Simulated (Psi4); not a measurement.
# C2H5I (iodoethane): PBE0/def2-SVP (core potential, sweep point 6)

What is the vertical ionisation energy of C2H5I (iodoethane) at PBE0/def2-SVP (core potential, sweep point 6)? 

The calculation is run with Psi4 1.11.

4 further runs of the same task are left out: 4 set aside as unsound or not needed.

### 1 The system as given

The species is C2H5I (8 atoms), meant as a singlet with charge 0. As SMILES, `CCI`. Geometry: relaxed at PBE0-D4/def2-TZVP.

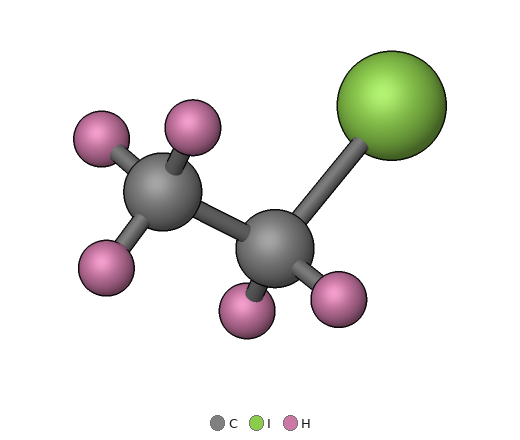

The structure, seen from a chosen angle (carbon grey, iodine green, hydrogen pink).

### 2 The energy at PBE0/def2-SVP (core potential, sweep point 6)

job.in

```
memory 1600 MB

molecule system {
  0 1
  C     -0.94522211     1.10016076    -0.56657769
  C      0.47743931    -1.19793518     0.32886904
  I      3.99765892    -0.21911374     2.10173450
  H     -2.71886236     0.50710801    -1.45321829
  H      0.14082239     2.16643872    -1.95701927
  H     -1.40187443     2.36272457     0.99775650
  H      0.99941946    -2.45823133    -1.20899008
  H     -0.54938118    -2.26115179     1.75748309
  units bohr
  symmetry c1
}

set basis def2-SVP
set puream true
set scf_type pk
set dft_radial_points 99
set dft_spherical_points 590

energy("pbe0")
```

Run with:

```bash
psi4 job.in job.out -n 1
```

job.out:

```text
[...]
    !!!  WARNING: ECP capability is in beta. Please check occupations closely.  !!!
[...]
  Running in c1 symmetry.
[...]
  Nuclear repulsion =  121.359122360299111
[...]
  Multiplicity = 1
[...]
  Nalpha       = 21
  Nbeta        = 21
[...]
    Number of basis functions: 79
[...]
   @RKS iter   1:  -376.50241969749612   -2.88829e+00   8.77526e-03 DIIS/ADIIS
[...]
   @RKS iter   8:  -376.77790341763375   -5.46246e-08   6.26540e-07 DIIS
[...]
    Orbital Energies [Eh]
    ---------------------
    Doubly Occupied:
       1A    -10.285415     2A    -10.242727     3A     -6.885682
       4A     -4.903096     5A     -4.888465     6A     -4.888316
       7A     -1.929895     8A     -1.925211     9A     -1.925063
      10A     -1.912530    11A     -1.912530    12A     -0.811400
      13A     -0.702947    14A     -0.622246    15A     -0.486599
      16A     -0.453305    17A     -0.418380    18A     -0.384241
      19A     -0.342701    20A     -0.262635    21A     -0.261472
[...]
  @RKS Final Energy:  -376.77790341763375
   => Energetics <=
    Nuclear Repulsion Energy =            121.3591223602991107
    One-Electron Energy =                -864.7344238788504072
    Two-Electron Energy =                 393.1198864084843763
    DFT Exchange-Correlation Energy =     -26.5224883075668210
    Empirical Dispersion Energy =           0.0000000000000000
    VV10 Nonlocal Energy =                  0.0000000000000000
    Total Energy =                       -376.7779034176337518
[...]
 Multipole Moments:
 ------------------------------------------------------------------------------------
     Multipole            Electronic (a.u.)      Nuclear  (a.u.)        Total (a.u.)
 ------------------------------------------------------------------------------------
 L = 1.  Multiply by 2.5417464519 to convert [e a0] to [Debye]
 Dipole X            :         39.8899602          -40.5608901           -0.6709299
 Dipole Y            :         -2.0820066            1.9714610           -0.1105456
 Dipole Z            :         20.9647885          -21.3077356           -0.3429470
 Magnitude           :                                                    0.7615642
[...]
```

Wall time 16 s (1 thread of Intel Xeon at 2.70GHz, shared host); peak memory 0.76 GiB.

### 3 The doublet cation

calc.dat

```
memory 1600 MB

molecule {
  1 2
  C     -0.94522211     1.10016076    -0.56657769
  C      0.47743931    -1.19793518     0.32886904
  I      3.99765892    -0.21911374     2.10173450
  H     -2.71886236     0.50710801    -1.45321829
  H      0.14082239     2.16643872    -1.95701927
  H     -1.40187443     2.36272457     0.99775650
  H      0.99941946    -2.45823133    -1.20899008
  H     -0.54938118    -2.26115179     1.75748309
  units bohr
  symmetry c1
}

set reference uks
set puream true
set scf_type pk
set dft_radial_points 99
set dft_spherical_points 590
set maxiter 100

e_tot, wfn = energy("pbe0/def2-SVP", return_wfn=True)
```

Run with:

```bash
psi4 -i calc.dat -o calc.out -n 1
```

calc.out:

```text
[...]
    !!!  WARNING: ECP capability is in beta. Please check occupations closely.  !!!
[...]
  Running in c1 symmetry.
[...]
  Nuclear repulsion =  121.359122360299111
[...]
  Multiplicity = 2
[...]
  Nalpha       = 21
  Nbeta        = 20
[...]
    Number of basis functions: 79
[...]
   @UKS iter   1:  -376.23113119203629   -2.61700e+00   7.62249e-03 DIIS/ADIIS
[...]
   @UKS iter  26:  -376.42718223496314   -2.25144e-08   5.13216e-07 DIIS
[...]
   @S^2 Observed:                7.528539728E-01
[...]
    Orbital Energies [Eh]
    ---------------------
    Alpha Occupied:
       1A    -10.508613     2A    -10.420318     3A     -7.196948
       4A     -5.215954     5A     -5.205664     6A     -5.191766
       7A     -2.244031     8A     -2.242702     9A     -2.230876
      10A     -2.223149    11A     -2.221132    12A     -1.048371
      13A     -0.957824    14A     -0.835254    15A     -0.698643
      16A     -0.659461    17A     -0.620426    18A     -0.584738
      19A     -0.565597    20A     -0.560511    21A     -0.531205
    Alpha Virtual:
      22A     -0.259837    23A     -0.100724    24A     -0.062581
      25A     -0.049577    26A     -0.018935    27A     -0.014368
[...]
  @UKS Final Energy:  -376.42718223496314
   => Energetics <=
    Nuclear Repulsion Energy =            121.3591223602991107
    One-Electron Energy =                -853.8483604557532090
    Two-Electron Energy =                 382.3602158972805682
    DFT Exchange-Correlation Energy =     -26.2981600367896142
    Empirical Dispersion Energy =           0.0000000000000000
    VV10 Nonlocal Energy =                  0.0000000000000000
    Total Energy =                       -376.4271822349631407
[...]
 Multipole Moments:
 ------------------------------------------------------------------------------------
     Multipole            Electronic (a.u.)      Nuclear  (a.u.)        Total (a.u.)
 ------------------------------------------------------------------------------------
 L = 1.  Multiply by 2.5417464519 to convert [e a0] to [Debye]
 Dipole X            :         39.6754778          -40.5608901           -0.8854123
 Dipole Y            :         -2.1739292            1.9714610           -0.2024682
 Dipole Z            :         20.8589344          -21.3077356           -0.4488012
 Magnitude           :                                                    1.0130996
[...]
```

Run time: 64 s. Hardware: 1 thread of Intel Xeon at 2.70GHz, shared host; peak memory 0.76 GiB.

### 4 Summary of results

At PBE0/def2-SVP (core potential, sweep point 6):

| quantity | value |
| --- | --- |
| singlet C2H5I: total energy | -376.77790 Eh |
| singlet C2H5I: dipole moment | 1.94 D |
| singlet C2H5I: HOMO energy | -7.12 eV |
| singlet C2H5I: LUMO energy | -0.52 eV |
| singlet C2H5I: HOMO–LUMO gap | 6.59 eV |
| doublet cation: total energy | -376.42718 Eh |
| doublet cation: HOMO energy (highest over α and β) | -14.10 eV |
| doublet cation: LUMO energy (lowest over α and β) | -11.91 eV |
| doublet cation: ⟨S²⟩ | 0.753 |
| vertical ionisation energy (to the doublet cation) | 9.544 eV |

**Reading.** Removing an electron at fixed nuclei costs 9.54 eV (921 kJ/mol). The negative HOMO energy of the first species, 7.12 eV, lies 2.43 eV below that difference.
